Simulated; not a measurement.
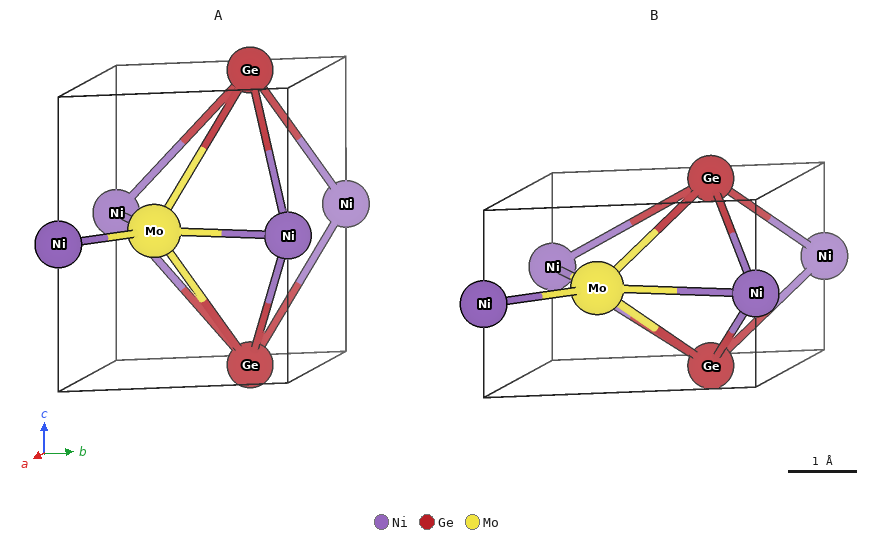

Two geometries of crystalline NiGeMo (a generated structure, set up in P-6m2) (coarse preliminary run), drawn at one scale. One is the start of a relaxation, the other its converged end. Style: ball-and-stick. Shown: the cell of the calculation, slightly off an axis.

The calculation used DFT PBE, scalar-relativistic, plane waves, PAW. Settings: plane-wave cutoff 420 eV; k-point mesh 6 × 6 × 4; occupations gaussian; smearing width 0.1 eV; collinear spin; cell and atoms relaxed; force threshold 0.04 eV/Å; at most 70 steps.

### Which geometry has the lower energy?

Structure B is the relaxed one. The energy falls by 1100 meV per atom in 12 accepted moves (14 points after the start). All forces vanish by symmetry, so only the cell relaxes. The pressure goes from 26.24 to 0.05 GPa. At 2 points the geometry stayed and the basis and grid were re-selected for the new cell (energy shift of 23.1 meV per atom at most each time). No atom moves by more than 0.005 Å relative to the cell. The volume changes by −10.8 %, with a = b 3.557 → 4.214 Å (+18.5 %), c 4.433 → 2.816 Å (−36.5 %). Near-neighbour distances that change, for instance: Mo–Mo 4.433 → 2.816 Å, Mo–Ni 2.053 → 2.433 Å, Ge–Mo 3.021 → 2.811 Å, Ge–Ni 3.021 → 2.811 Å. The space group stays P-6m2 (No. 187). The program noted that the starting moments weren't kept. The run may lie on a higher electronic state than the lowest, so the end point isn't shown to be the ground-state structure. Cost: 46 s on 1 thread of AMD EPYC 9R45 96-Core Processor (Zen 5), on a shared host, peak memory 0.45 GiB.
